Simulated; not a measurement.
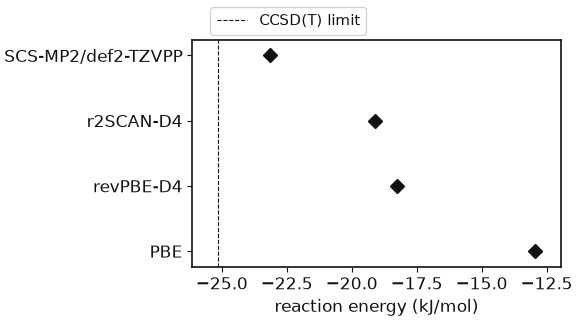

Electronic reaction energy of AlH₃O ([OH][AlH2]) + SiH₄SO (O[SiH2]S) → AlSiH₅SO ([AlH2][O][SiH2]S) + H₂O (O) (SMILES in brackets) at several levels (functionals in def2-TZVPP unless a basis is named), isolated molecules at PBE0-D4 triple-zeta geometries, minima by their frequencies, no zero-point or thermal terms. The line is frozen-core CCSD(T) at the basis limit (MP2 extrapolated from triple and quadruple zeta, plus CCSD(T) less MP2 in a smaller set). No dispersion term is added to PBE. The distance of SCS-MP2/def2-TZVPP to the limit includes basis error.

Question: What range do the values span, the line included?

Answer: From −25.2 kJ/mol (CCSD(T) limit) to −12.9 kJ/mol (PBE).

Question: Give the values.

Answer:
| level | kJ/mol | less CCSD(T) limit |
| --- | --- | --- |
| SCS-MP2/def2-TZVPP | −23.1 | 2.0 |
| r2SCAN-D4 | −19.1 | 6.1 |
| revPBE-D4 | −18.3 | 6.9 |
| PBE | −12.9 | 12.2 |
| CCSD(T) limit | −25.2 | 0.0 |

Note: one conformer of each flexible molecule.
